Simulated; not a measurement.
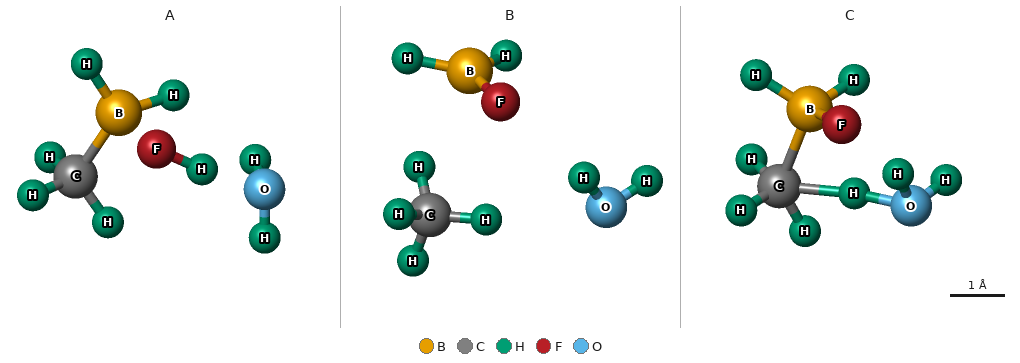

Three geometries of CH8BFO: a saddle point and the two minima that it joins, in shuffled order. Style: ball-and-stick. Shown at a tilt. Sticks join atoms that are closer than about 1.2 times the sum of their covalent radii (a little more with hydrogen).

Stationary points at PBE0-D4/def2-TZVP, single-point energies with CCSD(T)/CBS, B3LYP-D4, PBE-D4 (def2-TZVPP where no basis is named). The energies are electronic, without zero-point or thermal terms, and both ends are the minima reached downhill from the saddle, with any fragments still in contact. CCSD(T)/CBS stands for a frozen-core estimate: MP2 correlation extrapolated from def2-TZVPP and def2-QZVPP, CCSD(T) minus MP2 from the smaller set.

Which frame is the transition state, what reaction does it lead through, and what barrier is to be expected?

Answer. Frame C is the saddle point. Counted by bonded pieces, A holds CH₅B + HF + H₂O and B holds BH₂F + CH₄ + H₂O. From A over the saddle to B, bonds form: B–F (1.76 → 1.48 → 1.32 Å), C–H (3.81 → 1.45 → 1.09 Å), H–O (1.44 → 1.02 → 0.96 Å). Bonds break: B–C (1.58 → 1.74 → 3.18 Å), F–H (0.99 → 1.49 → 2.18 Å), H–O (0.96 → 1.20 → 2.55 Å). The saddle has one imaginary mode, 962i cm⁻¹. With CCSD(T)/CBS the barrier is 0.80 eV from A and 1.83 eV from B, and B lies 1.03 eV below A.

| level | barrier from A (eV) | barrier from B (eV) | B less A (eV) |
| --- | --- | --- | --- |
| CCSD(T)/CBS | 0.80 | 1.83 | −1.03 |
| B3LYP-D4 | 0.78 | 1.82 | −1.04 |
| PBE-D4 | 0.53 | 1.30 | −0.77 |

Against CCSD(T)/CBS, B3LYP-D4 comes closest on the barrier from A (−0.03 eV) and PBE-D4 misses most (−0.28 eV).

Wall-clock times with 12 atoms in the input, where recorded: PBE-D4/def2-TZVPP (3 runs), 1.2 to 1.4 s each; B3LYP-D4/def2-TZVPP (3 runs), 1.6 to 1.8 s each; PBE0-D4/def2-TZVP vibrational analysis (3 runs), 81 to 82 s each. They ran on 4 threads of Arm Neoverse V2. Launch command: `dft run in.yaml --threads 4 --pin off --events-out ev --progress --plain --max-ram 9574MiB`. This isn't a like-for-like benchmark. The hosts were shared, and the program was a development build.
